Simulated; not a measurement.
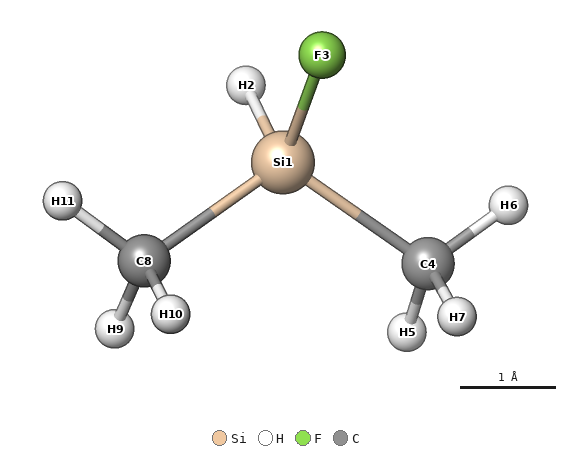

**Figure 1.** The input geometry (ball-and-stick view, seen at a tilt; atoms are numbered from 1 in the order of the input). Bond lengths as drawn: C–H 1.09 to 1.10 Å, C–Si 1.90 Å, F–Si 1.71 Å and H–Si 1.50 Å.

# C$_{2}$H$_{7}$FSi: molecular dynamics (part 1 of 3)

- system: C$_{2}$H$_{7}$FSi
- method: RKS B3LYP/6-31G

It belongs to a series of runs on one base structure; here: dynamics from the start. Figures and captions count atoms from 1; the log counts them from 0 in places.

### What the program printed
```
Engine: dft, aarch64-unknown-linux-gnu
Functional definition: B3LYP
  parameter a0 = 0.2
  parameter ax = 0.72
  parameter ac = 0.81
  exchange = (1 - a0 - ax)*slater_x + ax*b88_x + a0*exact_x
  correlation = (1 - ac)*vwn_rpa_c + ac*lyp_c
752 factors; integrals over basis functions are off by at most 1.6e-4 eV
mean field evaluation 1: about -12774.7355 eV, gradient 6.2e1 eV
mean field evaluation 2: about -12770.3728 eV, gradient 7.5e1 eV
mean field evaluation 4: about -12783.0314 eV, gradient 2.6e0 eV
mean field evaluation 8: about -12783.0355 eV, gradient 2.3e-2 eV
mean field -12783.03546390 eV, -469.7678886458 hartree, gradient 6.7e-6 eV, S^2 0.000000; 0 other end points of the search recorded, 0 dependent functions left out
the calculation of the forces begins
reference -12783.03567650 eV, -469.7678964588 hartree; 21, 21 occupied and 33, 33 virtual orbitals, 752 factors
md step     0: t =     0.00 fs  T =   272.7 K  F+E_penalty+E_count = -12783.03546390 eV  E_kin = 0.387780 eV  (23 SCF iters)
these checks for a lower state are left out or cut short: starts, cluster_reference, orbital_swaps, neighbouring_geometries, increment
752 factors; integrals over basis functions are off by at most 1.6e-4 eV
mean field evaluation 16: about -12783.0432 eV, gradient 3.7e-1 eV
mean field -12783.03413395 eV, -469.7678397708 hartree, gradient 3.2e-5 eV, S^2 0.000000; 0 other end points of the search recorded, 0 dependent functions left out
the calculation of the forces begins
reference -12783.03434673 eV, -469.7678475904 hartree; 21, 21 occupied and 33, 33 virtual orbitals, 752 factors
md step     1: t =     0.25 fs  T =   274.7 K  F+E_penalty+E_count = -12783.03413395 eV  E_kin = 0.390653 eV  (23 SCF iters)
[... from here on the SCF iterations and repeated set-up lines of each step are left out, up to the last step ...]
md step     2: t =     0.50 fs  T =   277.8 K  F+E_penalty+E_count = -12783.03010099 eV  E_kin = 0.394924 eV  (23 SCF iters)
md step     3: t =     0.75 fs  T =   275.4 K  F+E_penalty+E_count = -12783.02344396 eV  E_kin = 0.391633 eV  (23 SCF iters)
md step     4: t =     1.00 fs  T =   268.7 K  F+E_penalty+E_count = -12783.01445265 eV  E_kin = 0.382029 eV  (20 SCF iters)
md step     5: t =     1.25 fs  T =   253.6 K  F+E_penalty+E_count = -12783.00350696 eV  E_kin = 0.360536 eV  (21 SCF iters)
md step     6: t =     1.50 fs  T =   236.5 K  F+E_penalty+E_count = -12782.99098995 eV  E_kin = 0.336265 eV  (20 SCF iters)
md step     7: t =     1.75 fs  T =   229.8 K  F+E_penalty+E_count = -12782.97713058 eV  E_kin = 0.326764 eV  (20 SCF iters)
md step     8: t =     2.00 fs  T =   215.3 K  F+E_penalty+E_count = -12782.96226855 eV  E_kin = 0.306133 eV  (21 SCF iters)
md step     9: t =     2.25 fs  T =   205.2 K  F+E_penalty+E_count = -12782.94705791 eV  E_kin = 0.291763 eV  (21 SCF iters)
md step    10: t =     2.50 fs  T =   186.8 K  F+E_penalty+E_count = -12782.93208193 eV  E_kin = 0.265615 eV  (20 SCF iters)
md step    11: t =     2.75 fs  T =   178.0 K  F+E_penalty+E_count = -12782.91760167 eV  E_kin = 0.253092 eV  (21 SCF iters)
md step    12: t =     3.00 fs  T =   173.7 K  F+E_penalty+E_count = -12782.90389917 eV  E_kin = 0.247011 eV  (21 SCF iters)
md step    13: t =     3.25 fs  T =   167.4 K  F+E_penalty+E_count = -12782.89105650 eV  E_kin = 0.238048 eV  (20 SCF iters)
md step    14: t =     3.50 fs  T =   155.0 K  F+E_penalty+E_count = -12782.87907436 eV  E_kin = 0.220318 eV  (21 SCF iters)
md step    15: t =     3.75 fs  T =   151.3 K  F+E_penalty+E_count = -12782.86809336 eV  E_kin = 0.215152 eV  (21 SCF iters)
md step    16: t =     4.00 fs  T =   139.5 K  F+E_penalty+E_count = -12782.85804865 eV  E_kin = 0.198414 eV  (20 SCF iters)
md step    17: t =     4.25 fs  T =   130.3 K  F+E_penalty+E_count = -12782.84904603 eV  E_kin = 0.185203 eV  (21 SCF iters)
md step    18: t =     4.50 fs  T =   128.5 K  F+E_penalty+E_count = -12782.84111797 eV  E_kin = 0.182670 eV  (20 SCF iters)
md step    19: t =     4.75 fs  T =   124.0 K  F+E_penalty+E_count = -12782.83436818 eV  E_kin = 0.176244 eV  (20 SCF iters)
md step    20: t =     5.00 fs  T =   114.0 K  F+E_penalty+E_count = -12782.82885432 eV  E_kin = 0.162132 eV  (20 SCF iters)
md step    21: t =     5.25 fs  T =   106.1 K  F+E_penalty+E_count = -12782.82400517 eV  E_kin = 0.150900 eV  (24 SCF iters)
md step    22: t =     5.50 fs  T =   103.2 K  F+E_penalty+E_count = -12782.81948857 eV  E_kin = 0.146738 eV  (21 SCF iters)
md step    23: t =     5.75 fs  T =    98.0 K  F+E_penalty+E_count = -12782.81510355 eV  E_kin = 0.139302 eV  (20 SCF iters)
md step    24: t =     6.00 fs  T =    98.2 K  F+E_penalty+E_count = -12782.81049754 eV  E_kin = 0.139674 eV  (21 SCF iters)
md step    25: t =     6.25 fs  T =    89.5 K  F+E_penalty+E_count = -12782.80591950 eV  E_kin = 0.127190 eV  (21 SCF iters)
md step    26: t =     6.50 fs  T =    82.2 K  F+E_penalty+E_count = -12782.80145615 eV  E_kin = 0.116928 eV  (21 SCF iters)
md step    27: t =     6.75 fs  T =    81.4 K  F+E_penalty+E_count = -12782.79684024 eV  E_kin = 0.115797 eV  (21 SCF iters)
md step    28: t =     7.00 fs  T =    76.5 K  F+E_penalty+E_count = -12782.79237076 eV  E_kin = 0.108734 eV  (20 SCF iters)
md step    29: t =     7.25 fs  T =    73.4 K  F+E_penalty+E_count = -12782.78807972 eV  E_kin = 0.104434 eV  (21 SCF iters)
md step    30: t =     7.50 fs  T =    69.1 K  F+E_penalty+E_count = -12782.78376853 eV  E_kin = 0.098225 eV  (21 SCF iters)
md step    31: t =     7.75 fs  T =    66.1 K  F+E_penalty+E_count = -12782.78003611 eV  E_kin = 0.094033 eV  (20 SCF iters)
md step    32: t =     8.00 fs  T =    63.9 K  F+E_penalty+E_count = -12782.77717095 eV  E_kin = 0.090893 eV  (20 SCF iters)
md step    33: t =     8.25 fs  T =    63.0 K  F+E_penalty+E_count = -12782.77523116 eV  E_kin = 0.089575 eV  (22 SCF iters)
md step    34: t =     8.50 fs  T =    62.0 K  F+E_penalty+E_count = -12782.77447352 eV  E_kin = 0.088165 eV  (19 SCF iters)
md step    35: t =     8.75 fs  T =    65.0 K  F+E_penalty+E_count = -12782.77516804 eV  E_kin = 0.092452 eV  (19 SCF iters)
md step    36: t =     9.00 fs  T =    65.7 K  F+E_penalty+E_count = -12782.77728497 eV  E_kin = 0.093381 eV  (17 SCF iters)
md step    37: t =     9.25 fs  T =    71.7 K  F+E_penalty+E_count = -12782.78056560 eV  E_kin = 0.101949 eV  (19 SCF iters)
md step    38: t =     9.50 fs  T =    75.9 K  F+E_penalty+E_count = -12782.78456833 eV  E_kin = 0.107864 eV  (19 SCF iters)
md step    39: t =     9.75 fs  T =    81.6 K  F+E_penalty+E_count = -12782.78906620 eV  E_kin = 0.116055 eV  (20 SCF iters)
md step    40: t =    10.00 fs  T =    87.3 K  F+E_penalty+E_count = -12782.79410027 eV  E_kin = 0.124160 eV  (20 SCF iters)
md step    41: t =    10.25 fs  T =    96.7 K  F+E_penalty+E_count = -12782.79937777 eV  E_kin = 0.137506 eV  (21 SCF iters)
md step    42: t =    10.50 fs  T =   105.5 K  F+E_penalty+E_count = -12782.80416030 eV  E_kin = 0.150037 eV  (21 SCF iters)
md step    43: t =    10.75 fs  T =   103.2 K  F+E_penalty+E_count = -12782.80788374 eV  E_kin = 0.146678 eV  (21 SCF iters)
md step    44: t =    11.00 fs  T =   101.2 K  F+E_penalty+E_count = -12782.81075443 eV  E_kin = 0.143888 eV  (21 SCF iters)
md step    45: t =    11.25 fs  T =   103.5 K  F+E_penalty+E_count = -12782.81316888 eV  E_kin = 0.147148 eV  (24 SCF iters)
md step    46: t =    11.50 fs  T =   102.9 K  F+E_penalty+E_count = -12782.81510859 eV  E_kin = 0.146242 eV  (21 SCF iters)
md step    47: t =    11.75 fs  T =   106.5 K  F+E_penalty+E_count = -12782.81660074 eV  E_kin = 0.151437 eV  (21 SCF iters)
md step    48: t =    12.00 fs  T =   111.9 K  F+E_penalty+E_count = -12782.81825060 eV  E_kin = 0.159124 eV  (20 SCF iters)
md step    49: t =    12.25 fs  T =   114.9 K  F+E_penalty+E_count = -12782.82022989 eV  E_kin = 0.163365 eV  (21 SCF iters)
md step    50: t =    12.50 fs  T =   118.1 K  F+E_penalty+E_count = -12782.82235737 eV  E_kin = 0.167862 eV  (21 SCF iters)
md step    51: t =    12.75 fs  T =   122.8 K  F+E_penalty+E_count = -12782.82469462 eV  E_kin = 0.174573 eV  (21 SCF iters)
md step    52: t =    13.00 fs  T =   120.0 K  F+E_penalty+E_count = -12782.82744194 eV  E_kin = 0.170661 eV  (21 SCF iters)
md step    53: t =    13.25 fs  T =   124.9 K  F+E_penalty+E_count = -12782.83070346 eV  E_kin = 0.177651 eV  (21 SCF iters)
md step    54: t =    13.50 fs  T =   130.0 K  F+E_penalty+E_count = -12782.83468576 eV  E_kin = 0.184867 eV  (21 SCF iters)
md step    55: t =    13.75 fs  T =   129.6 K  F+E_penalty+E_count = -12782.83976411 eV  E_kin = 0.184289 eV  (20 SCF iters)
md step    56: t =    14.00 fs  T =   137.7 K  F+E_penalty+E_count = -12782.84588236 eV  E_kin = 0.195734 eV  (21 SCF iters)
md step    57: t =    14.25 fs  T =   139.5 K  F+E_penalty+E_count = -12782.85269853 eV  E_kin = 0.198359 eV  (21 SCF iters)
md step    58: t =    14.50 fs  T =   143.1 K  F+E_penalty+E_count = -12782.85987794 eV  E_kin = 0.203504 eV  (21 SCF iters)
md step    59: t =    14.75 fs  T =   145.7 K  F+E_penalty+E_count = -12782.86776741 eV  E_kin = 0.207124 eV  (20 SCF iters)
md step    60: t =    15.00 fs  T =   154.4 K  F+E_penalty+E_count = -12782.87621264 eV  E_kin = 0.219494 eV  (20 SCF iters)
md step    61: t =    15.25 fs  T =   169.8 K  F+E_penalty+E_count = -12782.88488086 eV  E_kin = 0.241377 eV  (21 SCF iters)
md step    62: t =    15.50 fs  T =   184.7 K  F+E_penalty+E_count = -12782.89348261 eV  E_kin = 0.262596 eV  (21 SCF iters)
md step    63: t =    15.75 fs  T =   195.1 K  F+E_penalty+E_count = -12782.90123955 eV  E_kin = 0.277362 eV  (21 SCF iters)
md step    64: t =    16.00 fs  T =   195.2 K  F+E_penalty+E_count = -12782.90780384 eV  E_kin = 0.277558 eV  (21 SCF iters)
md step    65: t =    16.25 fs  T =   197.0 K  F+E_penalty+E_count = -12782.91304636 eV  E_kin = 0.280087 eV  (21 SCF iters)
md step    66: t =    16.50 fs  T =   203.4 K  F+E_penalty+E_count = -12782.91705860 eV  E_kin = 0.289231 eV  (21 SCF iters)
md step    67: t =    16.75 fs  T =   206.6 K  F+E_penalty+E_count = -12782.91984201 eV  E_kin = 0.293699 eV  (21 SCF iters)
md step    68: t =    17.00 fs  T =   203.6 K  F+E_penalty+E_count = -12782.92139296 eV  E_kin = 0.289550 eV  (20 SCF iters)
md step    69: t =    17.25 fs  T =   202.0 K  F+E_penalty+E_count = -12782.92177106 eV  E_kin = 0.287171 eV  (23 SCF iters)
md step    70: t =    17.50 fs  T =   197.8 K  F+E_penalty+E_count = -12782.92104367 eV  E_kin = 0.281228 eV  (20 SCF iters)
md step    71: t =    17.75 fs  T =   198.8 K  F+E_penalty+E_count = -12782.91940527 eV  E_kin = 0.282601 eV  (20 SCF iters)
md step    72: t =    18.00 fs  T =   204.6 K  F+E_penalty+E_count = -12782.91726529 eV  E_kin = 0.290940 eV  (21 SCF iters)
md step    73: t =    18.25 fs  T =   205.9 K  F+E_penalty+E_count = -12782.91526477 eV  E_kin = 0.292752 eV  (21 SCF iters)
md step    74: t =    18.50 fs  T =   211.8 K  F+E_penalty+E_count = -12782.91398276 eV  E_kin = 0.301207 eV  (20 SCF iters)
md step    75: t =    18.75 fs  T =   215.1 K  F+E_penalty+E_count = -12782.91326640 eV  E_kin = 0.305849 eV  (21 SCF iters)
md step    76: t =    19.00 fs  T =   227.1 K  F+E_penalty+E_count = -12782.91319908 eV  E_kin = 0.322943 eV  (21 SCF iters)
md step    77: t =    19.25 fs  T =   223.4 K  F+E_penalty+E_count = -12782.91408363 eV  E_kin = 0.317641 eV  (19 SCF iters)
md step    78: t =    19.50 fs  T =   223.1 K  F+E_penalty+E_count = -12782.91579832 eV  E_kin = 0.317194 eV  (19 SCF iters)
md step    79: t =    19.75 fs  T =   212.0 K  F+E_penalty+E_count = -12782.91821059 eV  E_kin = 0.301503 eV  (20 SCF iters)
md step    80: t =    20.00 fs  T =   215.5 K  F+E_penalty+E_count = -12782.92067389 eV  E_kin = 0.306406 eV  (20 SCF iters)
md step    81: t =    20.25 fs  T =   219.7 K  F+E_penalty+E_count = -12782.92316123 eV  E_kin = 0.312312 eV  (20 SCF iters)
md step    82: t =    20.50 fs  T =   225.6 K  F+E_penalty+E_count = -12782.92566601 eV  E_kin = 0.320729 eV  (20 SCF iters)
md step    83: t =    20.75 fs  T =   218.9 K  F+E_penalty+E_count = -12782.92806724 eV  E_kin = 0.311261 eV  (20 SCF iters)
md step    84: t =    21.00 fs  T =   223.4 K  F+E_penalty+E_count = -12782.93005433 eV  E_kin = 0.317617 eV  (20 SCF iters)
md step    85: t =    21.25 fs  T =   222.6 K  F+E_penalty+E_count = -12782.93088735 eV  E_kin = 0.316520 eV  (21 SCF iters)
md step    86: t =    21.50 fs  T =   217.7 K  F+E_penalty+E_count = -12782.93055873 eV  E_kin = 0.309469 eV  (21 SCF iters)
md step    87: t =    21.75 fs  T =   221.4 K  F+E_penalty+E_count = -12782.92887702 eV  E_kin = 0.314820 eV  (21 SCF iters)
md step    88: t =    22.00 fs  T =   222.6 K  F+E_penalty+E_count = -12782.92560323 eV  E_kin = 0.316573 eV  (21 SCF iters)
md step    89: t =    22.25 fs  T =   215.8 K  F+E_penalty+E_count = -12782.92029407 eV  E_kin = 0.306832 eV  (21 SCF iters)
md step    90: t =    22.50 fs  T =   204.8 K  F+E_penalty+E_count = -12782.91291027 eV  E_kin = 0.291193 eV  (21 SCF iters)
md step    91: t =    22.75 fs  T =   203.9 K  F+E_penalty+E_count = -12782.90384507 eV  E_kin = 0.289903 eV  (21 SCF iters)
md step    92: t =    23.00 fs  T =   196.4 K  F+E_penalty+E_count = -12782.89330408 eV  E_kin = 0.279220 eV  (24 SCF iters)
md step    93: t =    23.25 fs  T =   190.7 K  F+E_penalty+E_count = -12782.88225496 eV  E_kin = 0.271202 eV  (21 SCF iters)
md step    94: t =    23.50 fs  T =   173.1 K  F+E_penalty+E_count = -12782.87156123 eV  E_kin = 0.246136 eV  (20 SCF iters)
md step    95: t =    23.75 fs  T =   164.7 K  F+E_penalty+E_count = -12782.86153013 eV  E_kin = 0.234151 eV  (20 SCF iters)
md step    96: t =    24.00 fs  T =   159.9 K  F+E_penalty+E_count = -12782.85258596 eV  E_kin = 0.227298 eV  (21 SCF iters)
md step    97: t =    24.25 fs  T =   156.5 K  F+E_penalty+E_count = -12782.84513818 eV  E_kin = 0.222455 eV  (20 SCF iters)
md step    98: t =    24.50 fs  T =   145.2 K  F+E_penalty+E_count = -12782.83885385 eV  E_kin = 0.206390 eV  (20 SCF iters)
md step    99: t =    24.75 fs  T =   139.5 K  F+E_penalty+E_count = -12782.83376337 eV  E_kin = 0.198402 eV  (20 SCF iters)
md step   100: t =    25.00 fs  T =   142.4 K  F+E_penalty+E_count = -12782.82996097 eV  E_kin = 0.202505 eV  (21 SCF iters)
md step   101: t =    25.25 fs  T =   141.9 K  F+E_penalty+E_count = -12782.82689083 eV  E_kin = 0.201797 eV  (21 SCF iters)
md step   102: t =    25.50 fs  T =   137.5 K  F+E_penalty+E_count = -12782.82458334 eV  E_kin = 0.195551 eV  (21 SCF iters)
md step   103: t =    25.75 fs  T =   138.5 K  F+E_penalty+E_count = -12782.82297192 eV  E_kin = 0.196964 eV  (21 SCF iters)
md step   104: t =    26.00 fs  T =   134.6 K  F+E_penalty+E_count = -12782.82197607 eV  E_kin = 0.191341 eV  (21 SCF iters)
md step   105: t =    26.25 fs  T =   133.0 K  F+E_penalty+E_count = -12782.82125959 eV  E_kin = 0.189105 eV  (20 SCF iters)
md step   106: t =    26.50 fs  T =   129.7 K  F+E_penalty+E_count = -12782.82043764 eV  E_kin = 0.184379 eV  (21 SCF iters)
md step   107: t =    26.75 fs  T =   126.9 K  F+E_penalty+E_count = -12782.81948047 eV  E_kin = 0.180474 eV  (21 SCF iters)
md step   108: t =    27.00 fs  T =   125.7 K  F+E_penalty+E_count = -12782.81809263 eV  E_kin = 0.178661 eV  (21 SCF iters)
md step   109: t =    27.25 fs  T =   130.7 K  F+E_penalty+E_count = -12782.81603911 eV  E_kin = 0.185878 eV  (20 SCF iters)
md step   110: t =    27.50 fs  T =   126.2 K  F+E_penalty+E_count = -12782.81298249 eV  E_kin = 0.179405 eV  (20 SCF iters)
md step   111: t =    27.75 fs  T =   123.9 K  F+E_penalty+E_count = -12782.80908703 eV  E_kin = 0.176231 eV  (21 SCF iters)
md step   112: t =    28.00 fs  T =   119.6 K  F+E_penalty+E_count = -12782.80465970 eV  E_kin = 0.170113 eV  (20 SCF iters)
```

Timing: the B3LYP/6-31G dynamics run behind this (11 atoms in its input) took 6.9 min of wall time on one thread of Arm Neoverse V1, with a peak memory of 0.12 GiB. The command was `dft run input.yaml --threads 1 --pin off --max-ram 2048MiB --backend cpu --events-out ev --progress --plain --runs-dir out`. The host was shared with other jobs. The program was a development build.
